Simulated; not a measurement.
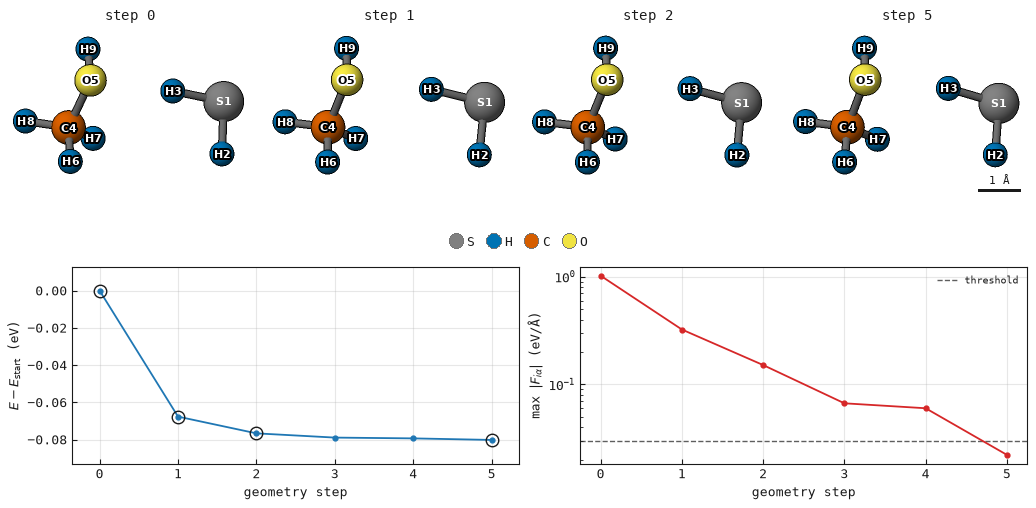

Frames of a relaxation of CH$_{6}$OS (coarse preliminary run), marked on the history of the run. Style: ball-and-stick. Shown face on.

These are results of RKS PBE-D4/def2-SVP, not measurements. Set-up: force threshold 0.03 eV/Å; at most 250 steps.

**Describe the path.**

After 5 geometry steps the energy has fallen by 0.080 eV. Largest force component: 1 eV/Å at the start, 0.022 eV/Å at the end. The largest move after the best rigid fit is that of H7, 0.21 Å. By element the largest moves are H 0.21 Å, S 0.15 Å, O 0.11 Å, C 0.05 Å. Among the contacts that change: S1–H3 1.336 → 1.375 Å, S1–H2 1.326 → 1.360 Å, C4–H7 1.094 → 1.116 Å, C4–H6 1.088 → 1.108 Å. The run took 4.8 s on 4 threads of Arm Neoverse V1, on a shared host. From step 0 to 1: H3 moves most (0.14 Å), energy −0.068 eV. From step 1 to 2: H3 moves most (0.10 Å), energy −0.009 eV. From step 2 to 5: H7 moves most (0.10 Å), energy −0.004 eV.

```
step  E − E(0), eV  largest force component, eV/Å
   0        0.0000                         1.0188
   1       -0.0677                         0.3233
   2       -0.0766                         0.1514
   3       -0.0789                         0.0669
   4       -0.0793                         0.0602
   5       -0.0802                         0.0223
```
